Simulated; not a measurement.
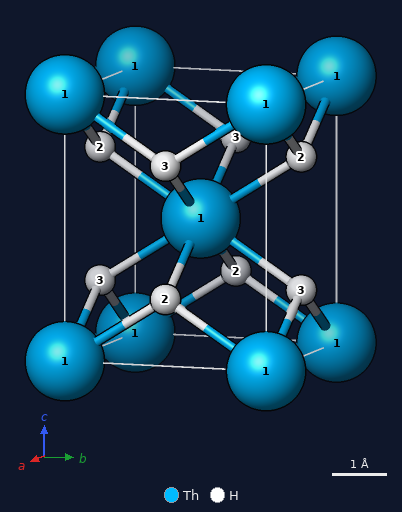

Starting structure of crystalline ThH2 (built on the ThH2 type) (coarse preliminary run). The picture is a ball-and-stick view of the conventional cell (2 times the calculation's cell), seen slightly off an axis. Lengths and directions refer to the drawn axes.

Case: volume 13.317 Å^3/atom.

Method: DFT LDA, scalar-relativistic, plane waves, PAW.

The input:
```yaml
crystal:
  lattice:
    - [-1.9917047491, 1.9917047491, 2.5178399249]
    - [1.9917047491, -1.9917047491, 2.5178399249]
    - [1.9917047491, 1.9917047491, -2.5178399249]
  atoms:
    - { symbol: Th, position: [0.0, 0.0, 0.0] }
    - { symbol: H, position: [0.75, 0.25, 0.5] }
    - { symbol: H, position: [0.25, 0.75, 0.5] }
basis:
  ecutwfc: 420
  ecutrho_ratio: 4
kpoints:
  mp_grid: { grid: [6, 6, 6] }
hamiltonian:
  xc: lda
scf:
  occupations: { method: gaussian, width: 0.05 }
output:
  forces: true
  stress: true
  eigenvalues: true
relax:
  f_tol: 0.04
  max_steps: 40
  cell: { stress_tol: 0.4, fix: [volume] }
```

Command:
```bash
dft run input.yaml --threads 4 --pin off --max-ram 4096MiB --backend cpu --events-out ev --progress --plain --runs-dir out
```

### Where does the relaxation end?

The energy falls by 0.4 meV per atom in 1 accepted move (2 points after the start). All forces vanish by symmetry, so only the cell relaxes. Pressure: −2.20 GPa at the start and −2.37 GPa at the end. At 1 point the geometry stayed and the basis and grid were re-selected for the new cell (energy shift of less than 0.05 meV per atom at most each time). The atoms keep their places relative to the cell (all moves are under 0.005 Å). The drawn cell changes at constant volume: a = b 3.983 → 4.002 Å (+0.5 %), c 5.036 → 4.989 Å (−0.9 %). The space group stays I4/mmm (No. 139). The run took roughly 6 core-seconds on a shared host.

The structure at the end:

```
CELL_PARAMETERS angstrom
-2.00098 2.00098 2.49455
2.00098 -2.00098 2.49455
2.00098 2.00098 -2.49455
ATOMIC_POSITIONS crystal
Th 0.00000 0.00000 0.00000
H 0.75000 0.25000 0.50000
H 0.25000 0.75000 0.50000
```

After the run, drawn alike:

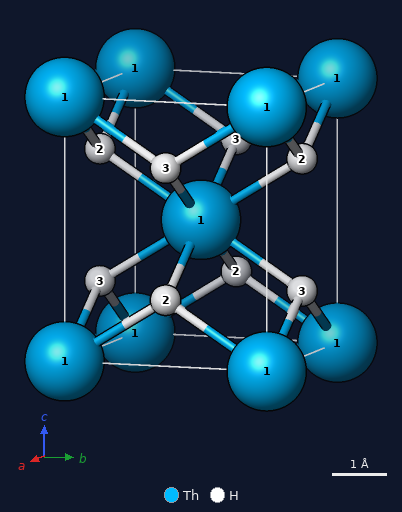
